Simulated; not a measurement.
**LaB2SO4: single-point calculation**

- system: LaB2SO4 (P1, 16 atoms in the cell)
- method: DFT with RPBE, PAW plane waves, no spin polarisation

The structure is a generated one, with these elements put on the sites of a known structure type; it need not be a known phase. Figures and captions count atoms from 1; the log counts them from 0 in places.

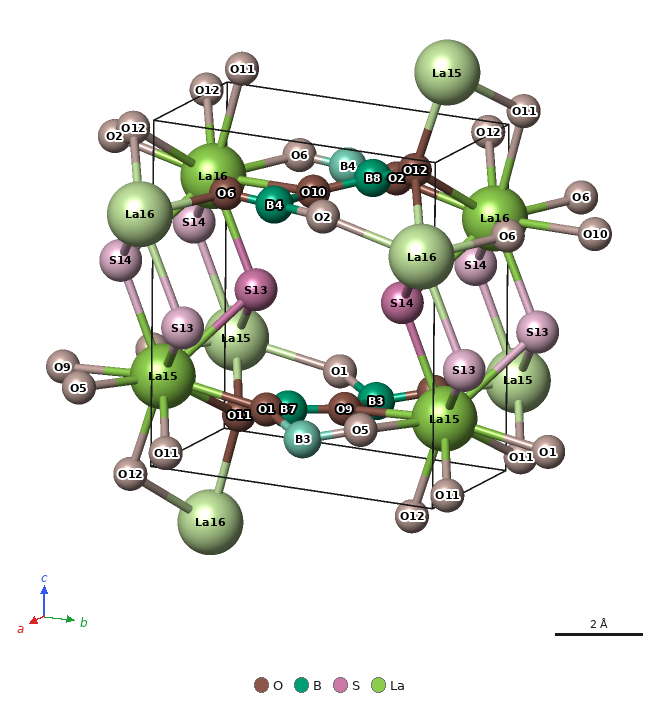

Figure 1. The structure as given in the input (ball-and-stick view of the cell of the calculation, set on other vectors, seen slightly off an axis; neighbours outside the cell are drawn fainter; atoms are numbered from 1 in the order of the input).

The input:
```yaml
crystal:
  lattice:
    - [4.22168653, 0.06488078, 0.0065649]
    - [2.12424344, 6.28503403, -0.0096957]
    - [0.13881873, 1.12744798, 8.0605545]
  atoms:
    - { symbol: O, position: [0.53962, 0.637131, 0.189303] }
    - { symbol: O, position: [0.506853, 0.362821, 0.814102] }
    - { symbol: B, position: [0.440015, 0.428219, 0.162828] }
    - { symbol: B, position: [0.492296, 0.591184, 0.797245] }
    - { symbol: O, position: [0.65262, 0.225863, 0.213484] }
    - { symbol: O, position: [0.3638, 0.777925, 0.80074] }
    - { symbol: B, position: [0.848893, 0.641344, 0.154393] }
    - { symbol: B, position: [0.171993, 0.359089, 0.853051] }
    - { symbol: O, position: [0.113838, 0.464094, 0.167926] }
    - { symbol: O, position: [0.875747, 0.539931, 0.804064] }
    - { symbol: O, position: [0.835999, 0.872238, 0.086332] }
    - { symbol: O, position: [0.16947, 0.157479, 0.922989] }
    - { symbol: S, position: [0.86553, 0.806537, 0.460125] }
    - { symbol: S, position: [0.108443, 0.190474, 0.538901] }
    - { symbol: La, position: [0.22059, 0.023625, 0.230513] }
    - { symbol: La, position: [0.782009, 0.986293, 0.75571] }
kpoints:
  mp_grid: { grid: [5, 3, 3], shift: [0.0, 0.0, 0.5] }
magnetization:
  spin_polarized: false
scf:
  occupations: { method: fermi_dirac }
  lower_state_search: "off"
  max_iter: 200
hamiltonian:
  pseudopotentials: { kind: paw }
  xc: rpbe
basis:
  ecutwfc: 420
  fft_grid_basis: typed
output:
  forces: true
  stress: true
  eigenvalues: true
  bader: true
  populations: true
  elf: true
  write_potential: true
  volumetric_format: npy
  dos:
    e_range: [-12, 8]
    de: 0.05
    projected: { site_lists: { B: [B], La: [La], O: [O], S: [S] } }
  write_density: true
checkpoint:
  read: saved_state
```

Run on 2 threads of an Arm (aarch64) CPU, shared host.

Run as:
```bash
dft run input.yaml --threads 2 --pin off --max-ram 2560MiB --backend cpu --events-out ev --progress --plain --runs-dir out
```

Log:
```
Warning: checkpoint.read: basis.xc_grid differs: saved 1, current 2 (points along each axis for each point of the dense box; where the key is left out runs that use forces, runs that use the stress, dielectric runs by a finite field, finite-displacement phonons, runs of phonons.displacement_patterns under a GGA or a meta-GGA, phonons by method: dfpt, dielectric runs by the response, runs on support functions, runs on PAW files under a meta-GGA or a hybrid on one, runs at kind: all_electron or under a hybrid on a GGA, runs under a text's formulas of a gradient, and runs on PAW files that evaluate rPW86 or Becke's exchange or LYP's correlation can take a finer level, which can go by the root key accuracy; a number is taken as typed: the saved number, typed, holds this deck to the state's level, where the deck is accepted there); the SCF iterates at this deck's level from the saved density; a trajectory continued from that state goes on on another energy surface; basis.xc_grid: 1, typed and accepted, keeps it on the saved one
La: projections on atomic orbitals take those of the free atom [Kr 4d10] 4f0 5s2 5p6 5d1 6s2, of charge +0.00 (hamiltonian.pseudopotentials.projection_atoms); the dataset's partial waves leave at most 1.9e-5 of an orbital's norm unspanned inside its sphere
Engine: dft, aarch64-unknown-linux-gnu
Pseudopotentials: kind: paw
Pseudopotential: O, paw, valence charge 6, recommended cutoff 420 eV (normal), O.paw
Pseudopotential: B, paw, valence charge 3, recommended cutoff 420 eV (normal), B.paw
Pseudopotential: S, paw, valence charge 6, recommended cutoff 420 eV (normal), S.paw
Pseudopotential: La, paw, valence charge 11, recommended cutoff 420 eV (normal), La.paw
Functional definition: RPBE
  parameter kappa = 0.804
  parameter beta = 0.06672455060314922
  exchange = rpbe_x(kappa = kappa, mu = beta*pi^2/3)
  correlation = pbe_c(beta = beta)
Crystal: 16 atoms, lattice volume = 212.819 Å³
Basis set: ecut = 420 eV, 4139 PW (Γ), exchange–correlation on 60×90×120 points (8 copies of the dense FFT grid, shifted against one another)
Bands: 63, of which v1, the nominal top of the filled ones, is band 47 counted from 1 (46 counted from 0)
Symmetry: 1 space group operations
Space group: P1 (ITA 1), of the structure as read, at distance tolerance 6.0e-5 Å
k-points: 23 of 45 (time reversal used)
Non-local potential: O, projectors of the file, l = 0: 2, l = 1: 2, l = 2: 1
Non-local potential: B, projectors of the file, l = 0: 2, l = 1: 2, l = 2: 1
Non-local potential: S, projectors of the file, l = 0: 2, l = 1: 2, l = 2: 2
Non-local potential: La, projectors of the file, l = 0: 3, l = 1: 2, l = 2: 2, l = 3: 3
PAW form: soft (Blöchl's): semilocal exchange-correlation on the pseudo side does not see the compensation charge
PAW frozen core: O, regenerated for the run's functional, and the local potential with it (the file was generated under x = pbe(κ = 0.804, μ = 0.2195149727645171), c = pbe(β = 0.06672455060314922))
PAW frozen core: B, regenerated for the run's functional, and the local potential with it (the file was generated under x = pbe(κ = 0.804, μ = 0.2195149727645171), c = pbe(β = 0.06672455060314922))
PAW frozen core: S, regenerated for the run's functional, and the local potential with it (the file was generated under x = pbe(κ = 0.804, μ = 0.2195149727645171), c = pbe(β = 0.06672455060314922))
PAW frozen core: La, regenerated for the run's functional, and the local potential with it (the file was generated under x = pbe(κ = 0.804, μ = 0.2195149727645171), c = pbe(β = 0.06672455060314922))
PAW one-centre angular grid: O, 110 points (default); XC on 64 Gauss nodes
PAW one-centre angular grid: B, 110 points (default); XC on 64 Gauss nodes
PAW one-centre angular grid: S, 110 points (default); XC on 64 Gauss nodes
PAW one-centre angular grid: La, 590 points (default); XC on 64 Gauss nodes
Initial density: read from a saved state, or passed on in memory by an earlier SCF of this step, an earlier step, the calling program or the single point that the run made first
Initial wavefunctions: pseudopotential atomic-orbital guess
Functional: x = rpbe, c = pbe(β = 0.06672455060314922)
iter 1 solved again at ethr=1.40e-6 eV; its pass at ethr=3.10e-3 eV (dr2=1.32e-3 eV) is discarded
SCF iter   1: F=—  HF=-19525.715835 eV  |F-HF|=—  |Δ(HF+E_count)|=         —  Δρ=9.84e-4  dr2=1.22e-3  ethr=1.40e-6  ⟨swp⟩=3.0  Hψ=9670  notcnv=0
preconditioner: auto → LDOS  [metal: Δε(μ)=0.013 eV  Ē_g=12.332 eV  σ=0.100 eV  W_gap=0.03  n_scr=54 (ndim 8)  ℏωp=24.1 eV  f_vac=0.044  D(μ)=6.79/eV (n_scr^D=56)  β→1.0]
SCF iter   2: F=—  HF=-19525.724680 eV  |F-HF|=—  |Δ(HF+E_count)|=   8.84e-3  Δρ=2.69e-4  dr2=2.41e-4  ethr=1.29e-6  ⟨swp⟩=2.0  Hψ=2125  notcnv=0
SCF iter   3: F=—  HF=-19525.724652 eV  |F-HF|=—  |Δ(HF+E_count)|=   2.76e-5  Δρ=1.53e-4  dr2=1.12e-4  ethr=2.57e-7  ⟨swp⟩=2.0  Hψ=2392  notcnv=0
SCF iter   4: F=—  HF=-19525.724634 eV  |F-HF|=—  |Δ(HF+E_count)|=   1.78e-5  Δρ=7.60e-5  dr2=2.02e-5  ethr=1.19e-7  ⟨swp⟩=2.0  Hψ=2152  notcnv=0
SCF iter   5: F=—  HF=-19525.724716 eV  |F-HF|=—  |Δ(HF+E_count)|=   8.18e-5  Δρ=3.54e-5  dr2=2.80e-6  ethr=2.14e-8  ⟨swp⟩=2.0  Hψ=2116  notcnv=0
SCF iter   6: F=—  HF=-19525.724723 eV  |F-HF|=—  |Δ(HF+E_count)|=   6.62e-6  Δρ=1.10e-5  dr2=4.55e-7  ethr=2.97e-9  ⟨swp⟩=2.0  Hψ=2179  notcnv=0
SCF iter   7: F=—  HF=-19525.724723 eV  |F-HF|=—  |Δ(HF+E_count)|=   9.76e-8  Δρ=5.75e-6  dr2=1.55e-7  ethr=1.06e-10  ⟨swp⟩=12.8  Hψ=10788  notcnv=0
SCF iter   8: F=-19525.724723 eV  HF=-19525.724723 eV  |F-HF|=2.14e-8  |Δ(HF+E_count)|=   4.82e-8  Δρ=2.54e-6  dr2=3.30e-8  ethr=1.06e-10  ⟨swp⟩=8.0  Hψ=8663  notcnv=0
SCF 1 converged in 8 iterations: F = -19525.724723 eV  dr2 = 3.30e-8
  greatest PAW one-centre occupation: 0.973 electrons in one spin orbital (limit 2), on the La atom at site 14 (counted from 0), in its partial waves of l = 0
SCF converged after 8 iterations
Free energy (F): -19525.724723 eV
Harris-Foulkes:  -19525.724723 eV  (|F-HF|=2.14e-8)
Internal energy: -19525.504464 eV  (E = F + TS)
E sigma→0 (E₀):  -19525.614594 eV
Entropy (-TS):   -0.220258 eV (-13.766 meV/atom)
Fermi energy:    6.434992 eV
--- Per-component energies (eV) ---
  E_band       = -245.973866
  E_kinetic    = 2209.982294
  E_local      = -5228.885873  (includes V_loc(G=0)·N_el)
  E_nonlocal   = 673.524890
  E_hartree    = 1953.728334
  E_xc         = -1194.688646
  E_vxc        = -1374.761246  (∫ρ·V_xc dr)
  E_paw        = -13658.509689  (= ΣΔE_a)
  E_vpaw       = -433.310718  (= ΣTr[D̂ρ^β])
  E_aug_tail   = 0.019880  (compensation charges beyond the density's cutoff)
  E_ewald      = -4280.280671
  E_core_change = -0.394984  (= ΣΔE_core)
  E_smearing   = -0.220258  (= −TS)
  E_closure    = -0.000000  (closes the sum)
  Σ components = -19525.724723   (vs F -19525.724723, Δ=0.00e0)
--- Forces (eV/Å), atoms counted from 1 ---
  atom   1  O     -3.08276226    -3.15744862    -0.63549399
  atom   2  O     -3.09909108     3.74036525    -0.03297496
  atom   3  B      4.41971228     0.28747808     3.59389635
  atom   4  B      5.78759307   -11.36064464     0.34910704
  atom   5  O     -0.89175632     2.35982839    -1.29045885
  atom   6  O     -3.29221607     8.26875791    -0.16478583
  atom   7  B      0.39565384     6.12912923    -2.10218607
  atom   8  B     -2.30106977    -1.48815529    -0.55549916
  atom   9  O     -0.78250476    -1.28034794    -0.59120108
  atom  10  O      2.49427228    -0.31397233     0.51661158
  atom  11  O     -0.58345357    -3.84252045     0.87994584
  atom  12  O      0.53916487     1.19778580    -0.41329741
  atom  13  S      0.20186750    -0.16944831     0.31388579
  atom  14  S      0.43365416     0.32727425    -0.76098726
  atom  15  La     0.78137823    -0.58991623    -1.65710233
  atom  16  La    -1.02047765    -0.10841069     2.55053360
  max |Σ_I F_I| component: 2.46e-4 eV/Å
--- Stress (GPa, compression-positive) ---
       10.910227      -4.599757      -2.439138
       -4.599781       7.769586       1.811195
       -2.439116       1.811172       7.524382
  P = ⅓ Tr σ = 8.7347 GPa (87.347 kbar)
--- Band table (eV; the first three rows and the last of 23) ---
  k-point 0: bands = ["-24.1151", "-23.8215", "-15.5638", "-14.3397", "-13.7498", "-13.3072", "-12.0209", "-11.7131", "-11.2217", "-10.4036", "-8.1547", "-7.8641", "-7.7776", "-7.6237", "-7.5073", "-7.3067", "-4.1663", "-3.9252", "-3.7641", "-2.2889", "-1.2513", "-0.4002", "-0.1755", "0.3384", "0.4746", "1.3392", "1.4502", "1.5240", "2.2705", "2.5274", "2.7562", "3.2821", "3.3127", "3.6510", "3.7963", "4.0099", "4.2445", "4.5076", "4.7133", "4.8055", "5.0979", "5.3038", "5.5118", "5.8173", "5.8964", "6.2654", "6.3653", "6.8099", "10.2336", "10.6732", "10.7106", "10.7617", "10.7839", "10.8530", "10.8640", "10.9220", "11.0099", "11.0404", "11.1026", "11.1260", "11.1683", "11.2302", "11.3152"]
  k-point 1: bands = ["-24.1149", "-23.8218", "-15.5638", "-14.3399", "-13.7495", "-13.3074", "-12.0209", "-11.7131", "-11.2183", "-10.4005", "-8.2193", "-7.8828", "-7.7988", "-7.5970", "-7.4455", "-7.2708", "-4.2190", "-3.9231", "-3.7619", "-2.2859", "-1.2509", "-0.4179", "-0.2085", "0.3595", "0.4910", "1.3684", "1.4542", "1.5363", "2.3002", "2.5367", "2.6843", "3.3048", "3.3937", "3.6907", "3.8770", "4.1216", "4.1948", "4.4199", "4.7838", "4.9225", "5.1113", "5.2224", "5.3345", "5.7229", "5.9179", "6.0778", "6.3369", "6.8055", "10.2960", "10.6730", "10.7115", "10.7588", "10.7871", "10.8415", "10.8842", "10.9294", "10.9912", "11.0353", "11.1084", "11.1179", "11.1606", "11.2045", "11.3074"]
  k-point 2: bands = ["-24.1148", "-23.8210", "-15.5884", "-14.4331", "-13.6383", "-13.2814", "-12.0039", "-11.7259", "-11.1993", "-10.3823", "-8.1406", "-7.8780", "-7.7957", "-7.6210", "-7.5169", "-7.3535", "-4.1181", "-3.9772", "-3.7883", "-2.2480", "-1.3173", "-0.5164", "-0.1234", "0.1300", "0.2062", "1.2765", "1.4802", "1.8001", "2.3825", "2.5119", "2.8785", "3.3913", "3.4658", "3.7337", "3.9293", "4.1665", "4.3002", "4.6062", "4.8023", "4.8851", "5.0376", "5.2283", "5.4518", "5.7309", "5.8463", "6.2040", "6.3830", "6.4572", "10.2627", "10.6806", "10.7092", "10.7620", "10.7766", "10.8570", "10.8648", "10.9150", "11.0053", "11.0496", "11.1047", "11.1262", "11.1659", "11.2544", "11.3197"]
  k-point 22: bands = ["-24.0848", "-23.7891", "-15.3850", "-14.1505", "-13.7310", "-13.6030", "-12.3148", "-12.2200", "-11.1530", "-10.4817", "-8.1665", "-7.9903", "-7.8173", "-7.6974", "-7.5387", "-7.1335", "-4.1014", "-3.9504", "-3.3781", "-1.6475", "-1.3649", "-0.5444", "0.3924", "0.8145", "0.8972", "1.3248", "1.5055", "1.8629", "2.2860", "2.5435", "2.6138", "2.7797", "3.1561", "3.5138", "3.7874", "3.9857", "4.2595", "4.3406", "4.6076", "4.8866", "4.9610", "5.3168", "5.4170", "5.6981", "5.9409", "6.1942", "6.3259", "6.4047", "10.4946", "10.6764", "10.7213", "10.7533", "10.7849", "10.8157", "10.8361", "10.8936", "11.0119", "11.0577", "11.0822", "11.1199", "11.1689", "11.2352", "11.2496"]
--- Löwdin populations: 16 sites ---
  site symbol       q [e]
     0      O      6.3869
     1      O      6.3713
     2      B      2.3951
     3      B      2.3976
     4      O      6.4258
     5      O      6.3830
     6      B      2.4113
     7      B      2.4557
     8      O      6.3250
     9      O      6.4423
    10      O      6.5321
    11      O      6.5092
    12      S      6.1243
    13      S      6.1210
    14     La     10.0988
    15     La     10.1087
  spilling = 0.005443 (of n_electrons = 94.000000)
--- Bader charges: 16 sites ---
  site symbol  charge [e]  shift [e]
     0      O     -1.5513     0.0002
     1      O     -1.5612     0.0001
     2      B      2.2874     0.0006
     3      B      2.3275     0.0009
     4      O     -1.4466     0.0004
     5      O     -1.5377     0.0010
     6      B      2.3303     0.0004
     7      B      2.3095     0.0007
     8      O     -1.6555     0.0003
     9      O     -1.5347     0.0003
    10      O     -1.3835     0.0001
    11      O     -1.4701     0.0003
    12      S     -0.6490     0.0000
    13      S     -0.6803     0.0000
    14     La      2.1189     0.0001
    15     La      2.0964     0.0001
  estimated error of the sums over rays = 5.1e-4 e
```

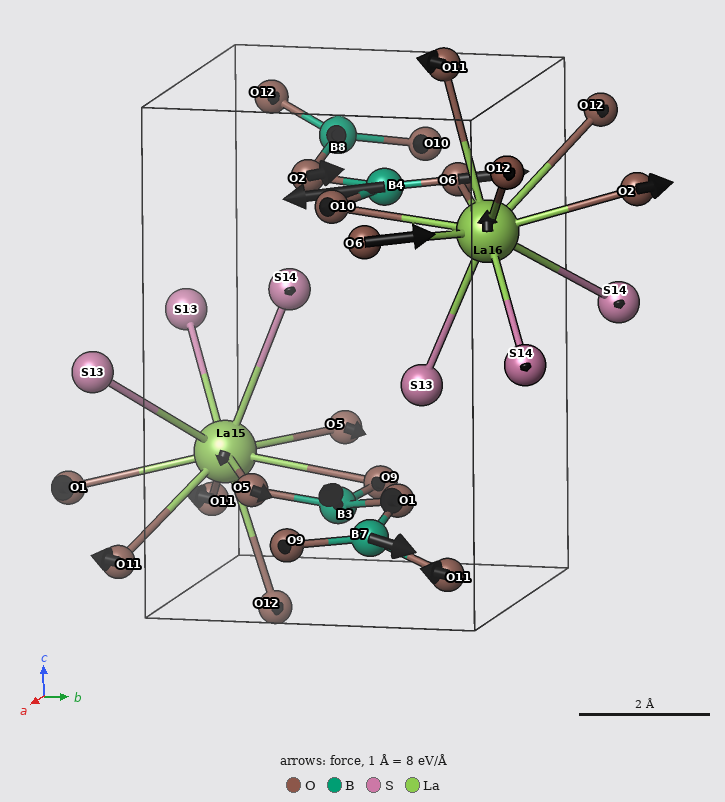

Figure 2. Forces on the atoms as black arrows (ball-and-stick view of the cell of the calculation, seen slightly off an axis; bonded neighbours outside the cell are drawn too; atoms are numbered from 1 in the order of the input); the smallest are left out. The largest act on B4 (12.75 eV/Å); O6 (8.90 eV/Å); B7 (6.49 eV/Å); B3 (5.70 eV/Å), among others. The geometry is not a stationary point of this energy.

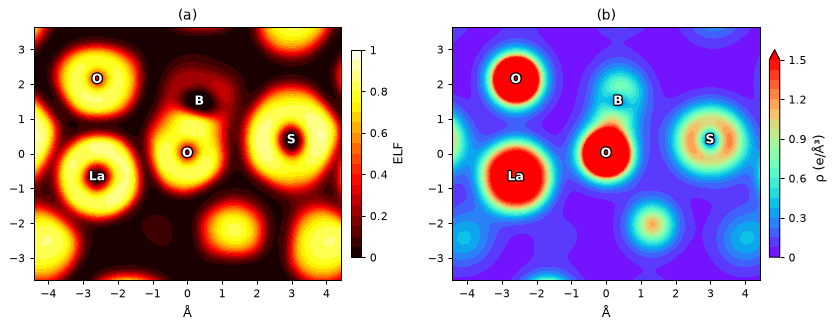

Figure 3. (a) electron localisation function; (b) valence charge density (pseudo) on the (11̄0) plane of the conventional cell. The section cuts through B, O, S and La sites. Away from the nuclei the density in this plane falls to 0.02 e/Å³ at its lowest. The strong features right at La lie inside the PAW spheres (semicore, d or f shells) and say nothing about bonding. Core electrons are frozen (PAW), so the fields are smoothed inside the atomic spheres.

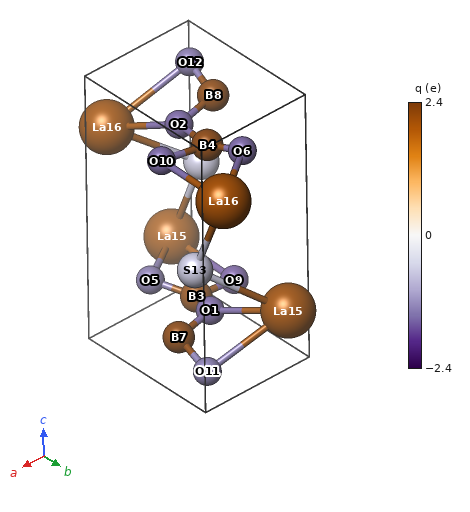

Figure 4. Bader charges, as the colour of each atom (ball-and-stick view of the cell of the calculation, seen at an oblique angle; atoms are numbered from 1 in the order of the input). By element: O −1.66 to −1.38, B +2.29 to +2.33, S −0.68 to −0.65 and La +2.10 to +2.12 e.

Key numbers:

```csv
quantity,value
outcome,converged
space group (tolerance 0.01 Å),P1 (1)
electrons treated,94
free energy,−19525.7247 eV
Fermi energy,6.435 eV
pressure,8.73 GPa
largest force (length of the vector),12.755 eV/Å
wall time,2.8 min (CPU time 5.5 min)
peak memory,0.61 GiB
```

Notes:

The cell is under a pressure of 8.7 GPa at this level, so it is not at its equilibrium volume.
